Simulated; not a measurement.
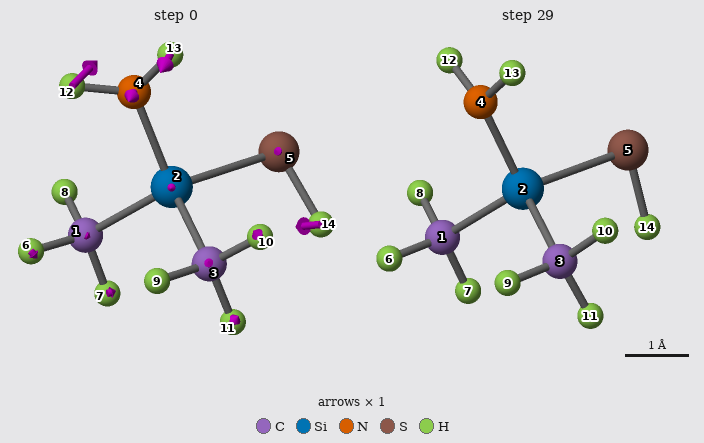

The structure of C$_{2}$H$_{9}$NSSi before (left) and after (right) a relaxation, at one scale. The purple arrows give the displacements, at their true length.

Style: ball-and-stick. Shown at a tilt.

The start comes from PBE-D4/def2-SVP.

Method: RKS PBE0-D4/def2-TZVP. Set-up: force threshold 0.005 eV/Å; at most 150 steps.

What changed between the two?

H12 moves most after the best rigid fit: 0.81 Å. Largest moves by element: H 0.81 Å, N 0.30 Å, C 0.11 Å, S 0.10 Å, Si 0.08 Å. Among the contacts that change: Si2–C3 1.893 → 1.862 Å, Si2–N4 1.741 → 1.717 Å, C1–Si2 1.883 → 1.862 Å, S5–H14 1.362 → 1.344 Å. Among the angles between lasting bonds that change: C3–Si2–N4 116.5° → 108.8°, N4–Si2–S5 103.7° → 108.6°, C1–Si2–S5 112.5° → 109.2°. Among other motions, groups turn about Si2–S5 by about 30°. After 24 accepted moves (29 points after the start) the energy has fallen by 9.45 kJ/mol. The largest force component goes from 0.65 to 0.0045 eV/Å. The line search rejected the trial steps at points 9, 11, 18, 21, 24 of the run, counted from 0. Cost: 2.1 min on 4 threads of Arm Neoverse V1, on a shared host.
